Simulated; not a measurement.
# MgO (001) on V(100): work function and capacitance, part 2 of 5

Wanted: Δφ, ε and EOT of MgO (001) on V(100).

Plane-wave DFT, PBEsol-D3(BJ), built-in PAW.

So far: The structure; The bare metal.

## (2) The bare metal (continued)

Running mean over 1.527 and then 2.105 Å of the planar mean; the ramp of the sawtooth is left out. Table of electron's electrostatic potential energy less the Fermi level by z:

```
z (Å)  electron's electrostatic potential energy less the Fermi level (eV)
    3                                                                 3.98
    4                                                                 3.97
    5                                                                 3.96
    6                                                                 3.80
    7                                                                 2.56
    8                                                                -1.66
    9                                                                -6.29
   10                                                                -8.08
   11                                                                -8.41
   12                                                                -8.44
   13                                                                -8.75
   14                                                                -9.03
   15                                                                -5.82
   16                                                               -0.143
   17                                                                 3.12
   18                                                                 3.74
   19                                                                 3.81
   20                                                                 3.82
   21                                                                 3.82
```

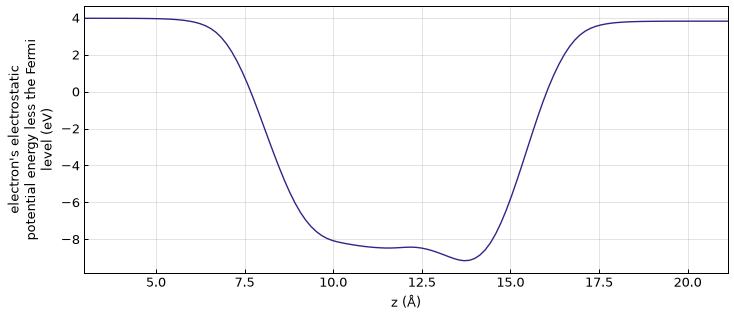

Electron's electrostatic potential energy less the Fermi level, plotted against z.

The relaxation took 5 steps and lowered the energy by 0.30 eV; the largest force on the free atoms ends at 0.0021 eV/Å.

The work function of the upper face is 3.82 eV.

## (3) Film on the metal, relaxed, 7 atoms, units 1

System of this step: 1 unit of MgO (001) on V(100). The cell holds 7 atoms: 5 V, 1 Mg and 1 O. Its edges and angles: a = 2.977 Å, b = 2.977 Å, c = 26.409 Å, α = 90.0°, β = 90.0°, γ = 90.0°. Regions: metal, 5 atoms (5 V); film, 2 atoms (1 Mg and 1 O). Vacuum lies along c.

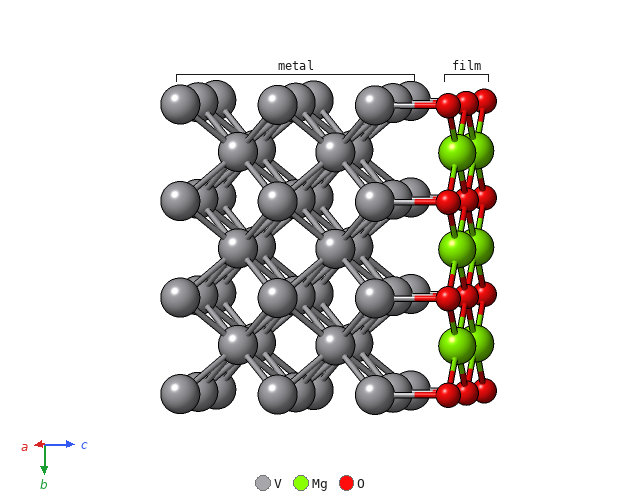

The cell of this step (vanadium grey, magnesium green, oxygen red). 2×3×1 cells are drawn. Some periodic images of atoms are drawn too.

The structure is relaxed first, because levels and dipoles at a surface follow the positions of the outer atoms.

The input, input.yaml:

```yaml
crystal:
  lattice:
    - [2.97691955, 0.0, 0.0]
    - [0.0, 2.97691955, 0.0]
    - [0.0, 0.0, 26.4093256085]
  atoms:
    - { symbol: V, position: [0.0, 0.0, 0.3407887098] }
    - { symbol: V, position: [0.5, 0.5, 0.398626476] }
    - { symbol: V, position: [0.0, 0.0, 0.4564642423] }
    - { symbol: V, position: [0.5, 0.5, 0.5143020086] }
    - { symbol: V, position: [0.0, 0.0, 0.5721397749] }
    - { symbol: Mg, position: [0.5, 0.5, 0.6592112902] }
    - { symbol: O, position: [0.0, 0.0, 0.6592112902] }
kpoints:
  mp_grid: { grid: [12, 12, 1] }
hamiltonian:
  xc: pbesol
  dispersion: d3bj
scf:
  occupations: { method: fermi_dirac, width: 0.1 }
  convergence: { dr2_threshold: 1.0e-09 }
efield:
  axis: 3
  dipole_correction: true
  ramp_position: 0.97
  ramp_width: 0.06
relax:
  f_tol: 0.01
  max_steps: 90
  constraints: [{ sites: [0, 1] }]
output:
  write_potential: true
  write_density: true
  volumetric_format: npy
```

Started as:

```
> dft run input.yaml --threads 4 --pin off --max-ram 8192MiB --backend cpu --events-out ev --progress --plain --runs-dir out
```

Numbers of over 12 decimals in the logs are rounded to 6 here.

The log of the run:

```text
[...]
Crystal: 7 atoms, lattice volume = 234.041 Å³
Basis set: ecut = 420 eV, 4453 PW (Γ), exchange–correlation on 40×40×360 points (8 copies of the dense FFT grid, shifted against one another)
Bands: 49, of which v1, the nominal top of the filled ones, is band 41 counted from 1 (40 counted from 0)
Symmetry: 8 space group operations
[...]
k-points: 28 of 144
[...]
SCF iter   1: F=—  HF=-16901.770081 eV  |F-HF|=—  |Δ(HF+E_count)|=         —  Δρ=2.19e-2  dr2=9.15e0  ethr=1.77e-3  p=0.112 e·Å  D=8.65e-2 V/Å  ΔV_dip=-2.28 eV  dr2_dipole=3.16e0  V_vac-E_F(+/−)=1.98/4.26 eV  ⟨swp⟩=7.5  Hψ=5695  notcnv=0
[...]
SCF iter  13: F=-16901.662340 eV  HF=-16901.662340 eV  |F-HF|=7.82e-10  |Δ(HF+E_count)|=  2.98e-10  Δρ=2.34e-7  dr2=5.25e-10  ethr=1.23e-12  p=0.087 e·Å  D=6.72e-2 V/Å  ΔV_dip=-1.77 eV  dr2_dipole=4.44e-10  V_vac-E_F(+/−)=2.22/4.00 eV  ⟨swp⟩=7.1  Hψ=8263  notcnv=0
SCF 1 converged in 13 iterations: F = -16901.662340 eV  dr2 = 5.25e-10
[...]
relax step   1: F+E_penalty+E_count = -16901.66233977 eV  Δ(F+E_penalty+E_count) = +0.000e0 eV  max|allowed force component| = 7.702e-1 eV/Å  Δτ_max = 0.0000 Å  (13 SCF iters, accepted)
[...]
SCF iter   1: F=—  HF=-16901.983973 eV  |F-HF|=—  |Δ(HF+E_count)|=         —  Δρ=1.48e-2  dr2=3.51e0  ethr=3.10e-3  p=0.087 e·Å  D=6.72e-2 V/Å  ΔV_dip=-1.77 eV  dr2_dipole=5.17e-1  V_vac-E_F(+/−)=2.30/4.08 eV  ⟨swp⟩=4.1  Hψ=3471  notcnv=0
[...]
SCF iter  13: F=-16901.895444 eV  HF=-16901.895444 eV  |F-HF|=4.26e-10  |Δ(HF+E_count)|=   2.58e-9  Δρ=3.74e-7  dr2=6.06e-10  ethr=1.23e-12  p=0.096 e·Å  D=7.42e-2 V/Å  ΔV_dip=-1.96 eV  dr2_dipole=2.76e-10  V_vac-E_F(+/−)=2.04/4.00 eV  ⟨swp⟩=7.4  Hψ=8677  notcnv=0
SCF 2 converged in 13 iterations: F = -16901.895444 eV  dr2 = 6.06e-10
relax step   2: F+E_penalty+E_count = -16901.89544391 eV  Δ(F+E_penalty+E_count) = -2.331e-1 eV  max|allowed force component| = 5.585e-1 eV/Å  Δτ_max = 0.1948 Å  (13 SCF iters, accepted)
SCF iter   1: F=—  HF=-16902.178821 eV  |F-HF|=—  |Δ(HF+E_count)|=         —  Δρ=1.89e-2  dr2=5.70e0  ethr=3.10e-3  p=0.096 e·Å  D=7.42e-2 V/Å  ΔV_dip=-1.96 eV  dr2_dipole=1.14e0  V_vac-E_F(+/−)=2.13/4.09 eV  ⟨swp⟩=4.2  Hψ=3525  notcnv=0
[...]
SCF iter  12: F=-16902.065588 eV  HF=-16902.065588 eV  |F-HF|=3.46e-10  |Δ(HF+E_count)|=   7.68e-9  Δρ=4.35e-7  dr2=4.83e-10  ethr=1.23e-12  p=0.103 e·Å  D=7.96e-2 V/Å  ΔV_dip=-2.10 eV  dr2_dipole=1.23e-10  V_vac-E_F(+/−)=1.89/4.00 eV  ⟨swp⟩=7.8  Hψ=9361  notcnv=0
SCF 3 converged in 12 iterations: F = -16902.065588 eV  dr2 = 4.83e-10
relax step   3: F+E_penalty+E_count = -16902.06558790 eV  Δ(F+E_penalty+E_count) = -1.701e-1 eV  max|allowed force component| = 3.628e-1 eV/Å  Δτ_max = 0.1949 Å  (12 SCF iters, accepted)
[...]
relax step   4: F+E_penalty+E_count = -16902.17466932 eV  Δ(F+E_penalty+E_count) = -1.091e-1 eV  max|allowed force component| = 2.181e-1 eV/Å  Δτ_max = 0.1949 Å  (12 SCF iters, accepted)
[...]
relax step   5: F+E_penalty+E_count = -16902.21578316 eV  Δ(F+E_penalty+E_count) = -4.111e-2 eV  max|allowed force component| = 1.057e-1 eV/Å  Δτ_max = 0.1710 Å  (12 SCF iters, accepted)
[...]
relax step   6: F+E_penalty+E_count = -16902.21670162 eV  Δ(F+E_penalty+E_count) = -9.185e-4 eV  max|allowed force component| = 2.362e-2 eV/Å  Δτ_max = 0.0254 Å  (8 SCF iters, accepted)
SCF iter   1: F=—  HF=-16902.216642 eV  |F-HF|=—  |Δ(HF+E_count)|=         —  Δρ=3.29e-4  dr2=1.40e-3  ethr=1.54e-6  p=0.105 e·Å  D=8.15e-2 V/Å  ΔV_dip=-2.15 eV  dr2_dipole=2.48e-4  V_vac-E_F(+/−)=1.83/3.98 eV  ⟨swp⟩=2.2  Hψ=2319  notcnv=0
[...]
SCF iter   7: F=-16902.216746 eV  HF=-16902.216746 eV  |F-HF|=2.84e-10  |Δ(HF+E_count)|=   5.44e-9  Δρ=2.94e-7  dr2=3.65e-10  ethr=1.23e-12  p=0.106 e·Å  D=8.19e-2 V/Å  ΔV_dip=-2.16 eV  dr2_dipole=5.36e-11  V_vac-E_F(+/−)=1.82/3.98 eV  ⟨swp⟩=7.9  Hψ=8948  notcnv=0
SCF 7 converged in 7 iterations: F = -16902.216746 eV  dr2 = 3.65e-10
relax step   7: F+E_penalty+E_count = -16902.21674590 eV  Δ(F+E_penalty+E_count) = -4.429e-5 eV  max|allowed force component| = 2.896e-3 eV/Å  Δτ_max = 0.0029 Å  (7 SCF iters, accepted)
NSCF: frozen V_eff on 28 k-points
[...]
SCF converged after 7 iterations
Free energy (F): -16902.216746 eV
[...]
Internal energy: -16901.991463 eV  (E = F + TS)
E sigma→0 (E₀):  -16902.104104 eV
Entropy (-TS):   -0.225283 eV (-32.183 meV/atom)
Fermi energy:    3.987727 eV
Dipole field:    D = 0.081909 V/Å  (p = 0.105941 e·Å, saw-weighted, corrected)
Work function:   Φ+ = 1.8161 eV   Φ− = 3.9793 eV
[...]
--- Forces (eV/Å), atoms counted from 1 ---
  atom   1  V      0.00000000     0.00000000     1.51039967
  atom   2  V     -0.00000000     0.00000000    -1.51020258
  atom   3  V      0.00000000     0.00000000    -0.00158424
  atom   4  V      0.00000000     0.00000000    -0.00116608
  atom   5  V      0.00000000     0.00000000     0.00289609
  atom   6  Mg     0.00000000     0.00000000    -0.00061793
  atom   7  O      0.00000000     0.00000000     0.00026427
  max |Σ_I F_I| component: 1.08e-5 eV/Å
--- Band table (eV; the first three rows and the last of 28) ---
  k-point 0: bands = [... 37 lower, 4.1484, 4.2119, 4.2594, 4.2594, 4.4601, 4.4601, 4.6802, 4.6802, ... 4 higher]
  k-point 1: bands = [... 37 lower, 3.9327, 4.1312, 4.2049, 4.3438, 4.3517, 4.4547, 4.5608, 4.6289, ... 4 higher]
  k-point 2: bands = [... 37 lower, 3.7654, 3.7656, 4.0715, 4.2143, 4.4044, 4.5873, 4.6676, 4.7588, ... 4 higher]
  k-point 27: bands = [... 37 lower, 3.0827, 3.0827, 3.7836, 3.7836, 5.5868, 5.5868, 5.6366, 6.1960, ... 4 higher]
--- Relaxed structure (7 steps of the walk, 7 accepted, 0 SCFs on fresh bases) ---
  F+E_penalty+E_count = -16902.21674590 eV   max|allowed force component| = 2.896e-3 eV/Å
  atoms:
    - { symbol: V, position: [0.0, 0.0, 0.3407887098] }
    - { symbol: V, position: [0.5, 0.5, 0.398626476] }
    - { symbol: V, position: [0, 0.0, 0.451878] }
    - { symbol: V, position: [0.5, 0.5, 0.510128] }
    - { symbol: V, position: [0, 0.0, 0.556477] }
    - { symbol: Mg, position: [0.5, 0.5, 0.629964] }
    - { symbol: O, position: [0, 0.0, 0.634885] }
```

Wall time 55 s (4 threads of Intel Xeon Platinum 8259CL at 2.50GHz (Skylake/Cascade Lake), shared host); peak memory 0.71 GiB; 3.5 min of CPU time.

This run has no spin polarisation although its electron count is odd.

Relaxation path:

```csv
step,energy less that of the first step (eV),largest force component (eV/Å)
1,0.0000,0.7702
2,-0.2331,0.5585
3,-0.4032,0.3628
4,-0.5123,0.2181
5,-0.5534,0.1057
6,-0.5544,0.0236
7,-0.5544,0.0029
```

Forces are held to the 8 operations that the run works with; a distortion that breaks them can't arise in this run.

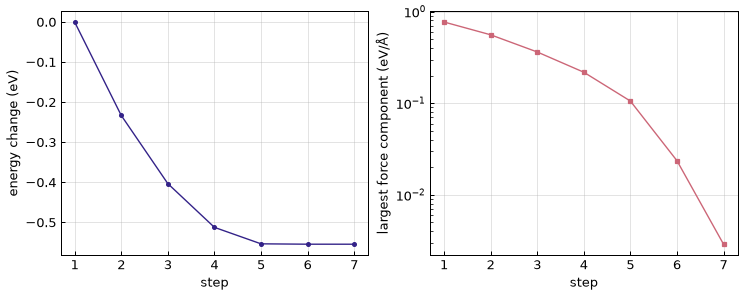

Energy and largest force along the relaxation.

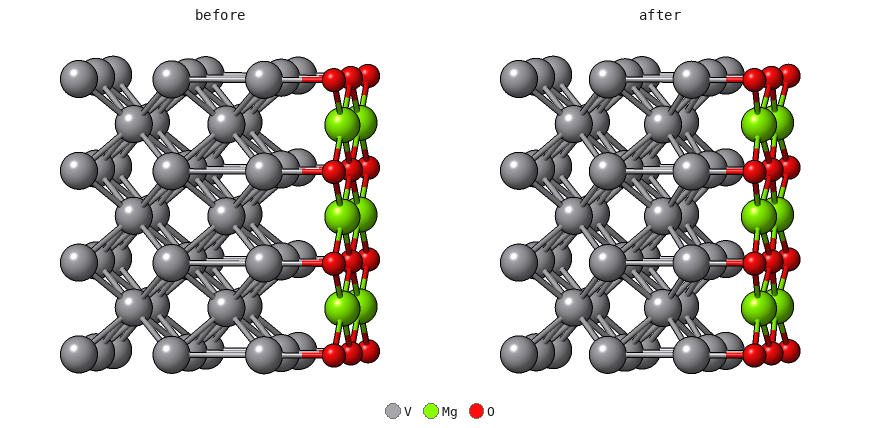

Before and after, at one scale.

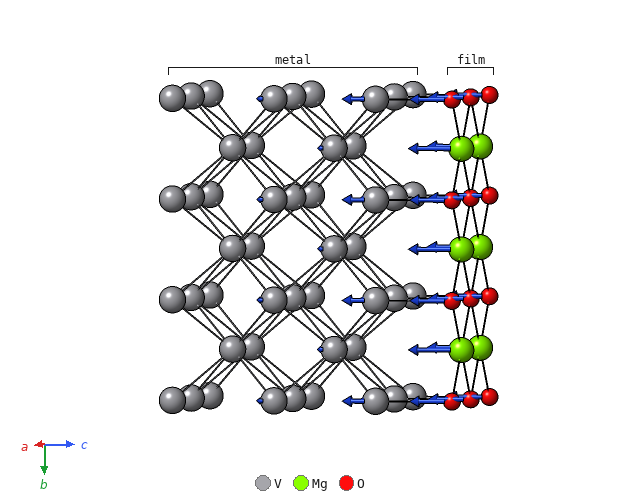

Displacements in the relaxation, exaggerated; the longest in the cell stands for 0.77 Å. 2×3×1 cells are drawn. Some periodic images of atoms are drawn too.

The atoms that moved most (Å):

| atom | dx | dy | dz | length |
| --- | --- | --- | --- | --- |
| Mg6 | 0.000 | 0.000 | -0.772 | 0.772 |
| O7 | 0.000 | 0.000 | -0.642 | 0.642 |
| V5 | 0.000 | 0.000 | -0.414 | 0.414 |
| V3 | 0.000 | 0.000 | -0.121 | 0.121 |
| V4 | 0.000 | 0.000 | -0.110 | 0.110 |

Final coordinates:

```cif
data_structure
_symmetry_space_group_name_H-M 'P 1'
_symmetry_Int_Tables_number 1
_cell_length_a 2.9769
_cell_length_b 2.9769
_cell_length_c 26.4093
_cell_angle_alpha 90.000
_cell_angle_beta 90.000
_cell_angle_gamma 90.000
_cell_volume 234.04
loop_
_atom_site_label
_atom_site_type_symbol
_atom_site_fract_x
_atom_site_fract_y
_atom_site_fract_z
_atom_site_occupancy
V1 V 0.00000 0.00000 0.34079 1
V2 V 0.50000 0.50000 0.39863 1
V3 V 0.00000 0.00000 0.45188 1
V4 V 0.50000 0.50000 0.51013 1
V5 V 0.00000 0.00000 0.55648 1
Mg6 Mg 0.50000 0.50000 0.62996 1
O7 O 0.00000 0.00000 0.63489 1
```

This step gave:

| Quantity | Value |
| --- | --- |
| energy at zero smearing | -16902.1041 eV |
| work function, upper face | 1.816 eV |
| work function, lower face | 3.979 eV |
| dipole along the normal | 0.1059 e·Å |
| step between the vacuum levels | -2.163 eV |

Running mean over 1.527 and then 2.105 Å of the planar mean; the ramp of the sawtooth is left out. Electron's electrostatic potential energy less the Fermi level against z:

```
z (Å)  electron's electrostatic potential energy less the Fermi level (eV)
    4                                                                 3.98
    6                                                                 3.80
    8                                                                -1.66
   10                                                                -8.11
   12                                                                -8.29
   14                                                                -9.13
   16                                                                -8.53
   18                                                                -2.00
   20                                                                 1.79
   22                                                                 1.82
```

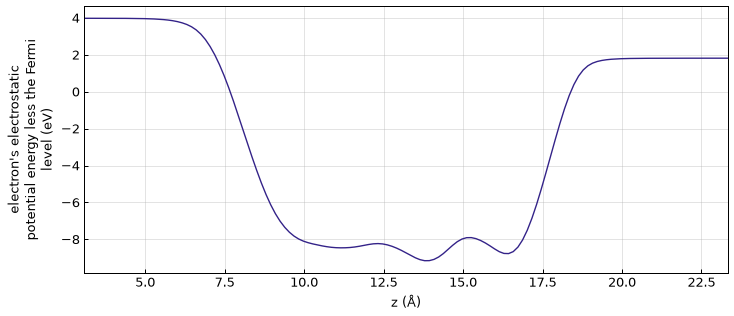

Electron's electrostatic potential energy less the Fermi level, plotted against z.

The relaxation took 7 steps and lowered the energy by 0.55 eV; the largest force on the free atoms ends at 0.0029 eV/Å.

The work function is now 1.82 eV, -2.00 eV from the bare metal.

## (4) Atoms held, 7 atoms, units 1, field 0.1 V/Å

A sawtooth potential applies the field, turning back in the middle of the vacuum. With the dipole correction the typed value is the field outside the slab. The induced dipole is small, so the SCF threshold is tight.

The input, input.yaml:

```yaml
crystal:
  lattice:
    - [2.97691955, 0.0, 0.0]
    - [0.0, 2.97691955, 0.0]
    - [0.0, 0.0, 26.4093256085]
  atoms:
    - { symbol: V, position: [0.0, 0.0, 0.3407887098] }
    - { symbol: V, position: [0.5, 0.5, 0.398626476] }
    - { symbol: V, position: [0.0, 0.0, 0.4518781324] }
    - { symbol: V, position: [0.5, 0.5, 0.510127787] }
    - { symbol: V, position: [0.0, 0.0, 0.5564765712] }
    - { symbol: Mg, position: [0.5, 0.5, 0.6299642176] }
    - { symbol: O, position: [0.0, 0.0, 0.6348851734] }
kpoints:
  mp_grid: { grid: [12, 12, 1] }
hamiltonian:
  xc: pbesol
  dispersion: d3bj
scf:
  occupations: { method: fermi_dirac, width: 0.1 }
  convergence: { dr2_threshold: 1.0e-10 }
efield:
  axis: 3
  dipole_correction: true
  ramp_position: 0.97
  ramp_width: 0.06
  amplitude: 0.1
output:
  write_potential: true
  write_density: true
  volumetric_format: npy
```

The log of the run:

```text
[...]
Crystal: 7 atoms, lattice volume = 234.041 Å³
Basis set: ecut = 420 eV, 4453 PW (Γ)
Bands: 49, of which v1, the nominal top of the filled ones, is band 41 counted from 1 (40 counted from 0)
Symmetry: 8 space group operations
[...]
k-points: 28 of 144
[...]
SCF iter   1: F=—  HF=-16911.434135 eV  |F-HF|=—  |Δ(HF+E_count)|=         —  Δρ=9.72e-2  dr2=1.35e2  ethr=3.10e-3  p=0.053 e·Å  D=4.08e-2 V/Å  ΔV_dip=-1.08 eV  dr2_dipole=1.19e1  V_vac-E_F(+/−)=10.27/8.93 eV  ⟨swp⟩=9.4  Hψ=7031  notcnv=0
[...]
SCF iter  21: F=-16902.230199 eV  HF=-16902.230199 eV  |F-HF|=5.82e-11  |Δ(HF+E_count)|=  3.93e-10  Δρ=1.60e-7  dr2=8.77e-11  ethr=1.00e-12  p=0.162 e·Å  D=1.25e-1 V/Å  ΔV_dip=-3.30 eV  dr2_dipole=2.03e-15  V_vac-E_F(+/−)=2.50/3.39 eV  ⟨swp⟩=12.6  Hψ=7030  notcnv=0
SCF 1 converged in 21 iterations: F = -16902.230199 eV  dr2 = 8.77e-11
[...]
SCF converged after 21 iterations
Free energy (F): -16902.230199 eV
[...]
Internal energy: -16902.005872 eV  (E = F + TS)
E sigma→0 (E₀):  -16902.118036 eV
Entropy (-TS):   -0.224327 eV (-32.047 meV/atom)
Fermi energy:    3.940744 eV
Dipole field:    D = 0.125011 V/Å  (p = 0.161688 e·Å, saw-weighted, corrected)
Work function:   not extracted (applied field tilts the vacuum); planar V_es + V_field profile in the machine report
[...]
--- Band table (eV; the first three rows and the last of 28) ---
  k-point 0: bands = [... 37 lower, 4.1014, 4.2127, 4.2127, 4.2512, 4.4134, 4.4134, 4.6338, 4.6338, ... 4 higher]
  k-point 1: bands = [... 37 lower, 3.8858, 4.0844, 4.1627, 4.2969, 4.3545, 4.4381, 4.5143, 4.5820, ... 4 higher]
  k-point 2: bands = [... 37 lower, 3.7130, 3.7188, 4.0238, 4.1673, 4.3578, 4.5405, 4.6199, 4.7951, ... 4 higher]
  k-point 27: bands = [... 37 lower, 3.0362, 3.0362, 3.7374, 3.7374, 5.5420, 5.5420, 5.5900, 6.1497, ... 4 higher]
```

Elapsed: 22 s, on 4 threads; peak memory 0.76 GiB; 84 s of CPU time.

This step gave:

| Item | Value |
| --- | --- |
| energy at zero smearing | -16902.1180 eV |
| dipole along the normal | 0.1617 e·Å |

The dipole is 0.162 e·Å.

## (5) Single point, 7 atoms, units 1, field -0.1 V/Å

Edit input.yaml of step 4 so:

```diff
@@ -26,3 +26,3 @@
   ramp_width: 0.06
-  amplitude: 0.1
+  amplitude: -0.1
 output:
```

The log of the run:

```text
[...]
Crystal: 7 atoms, lattice volume = 234.041 Å³
Basis set: ecut = 420 eV, 4453 PW (Γ)
Bands: 49, of which v1, the nominal top of the filled ones, is band 41 counted from 1 (40 counted from 0)
Symmetry: 8 space group operations
[...]
k-points: 28 of 144
[...]
SCF iter   1: F=—  HF=-16911.457505 eV  |F-HF|=—  |Δ(HF+E_count)|=         —  Δρ=9.72e-2  dr2=1.35e2  ethr=3.10e-3  p=-0.053 e·Å  D=-4.08e-2 V/Å  ΔV_dip=1.08 eV  dr2_dipole=1.16e1  V_vac-E_F(+/−)=8.90/10.20 eV  ⟨swp⟩=9.4  Hψ=7016  notcnv=0
[...]
SCF iter  23: F=-16902.209108 eV  HF=-16902.209108 eV  |F-HF|=3.64e-11  |Δ(HF+E_count)|=  1.31e-10  Δρ=1.03e-7  dr2=3.96e-11  ethr=1.00e-12  p=0.047 e·Å  D=3.67e-2 V/Å  ΔV_dip=-0.97 eV  dr2_dipole=7.87e-12  V_vac-E_F(+/−)=1.18/4.53 eV  ⟨swp⟩=14.6  Hψ=5906  notcnv=0
SCF 1 converged in 23 iterations: F = -16902.209108 eV  dr2 = 3.96e-11
[...]
SCF converged after 23 iterations
Free energy (F): -16902.209108 eV
[...]
Internal energy: -16901.982538 eV  (E = F + TS)
E sigma→0 (E₀):  -16902.095823 eV
Entropy (-TS):   -0.226570 eV (-32.367 meV/atom)
Fermi energy:    4.015243 eV
Dipole field:    D = 0.036695 V/Å  (p = 0.047460 e·Å, saw-weighted, corrected)
Work function:   not extracted (applied field tilts the vacuum); planar V_es + V_field profile in the machine report
[...]
--- Band table (eV; the first three rows and the last of 28) ---
  k-point 0: bands = [... 37 lower, 4.1607, 4.1761, 4.2866, 4.2866, 4.4875, 4.4875, 4.7074, 4.7074, ... 4 higher]
  k-point 1: bands = [... 37 lower, 3.9673, 4.1586, 4.2210, 4.3181, 4.3713, 4.4764, 4.5882, 4.6570, ... 4 higher]
  k-point 2: bands = [... 37 lower, 3.7930, 3.7982, 4.1000, 4.2420, 4.4317, 4.6136, 4.6713, 4.7341, ... 4 higher]
  k-point 27: bands = [... 37 lower, 3.1101, 3.1101, 3.8107, 3.8107, 5.6133, 5.6133, 5.6637, 6.2235, ... 4 higher]
```

Run time: 23 s. Hardware: 4 threads; peak memory 0.76 GiB.

Numbers from this step:

```yaml
energy_at_zero_smearing: -16902.0958 eV
dipole_along_the_normal: 0.04746 e·Å
```

The dipole is 0.0475 e·Å.

(Part 2 of 5 ends here.)

[Logs are printed without paths, hosts, clocks, repeated set-up lines and the standing remarks that a program may print on its own settings, such as how far it seeks lower states.]

[Hosts, paths, dates, database ids (printed as entryN), source tags and the programs' standing remarks are cut or masked in the printed files.]

[Maps of the electrostatic potential energy from the program leave out the sawtooth potential of an applied field or a dipole correction, so their vacuum need not be flat; planar profiles and work functions include it.]
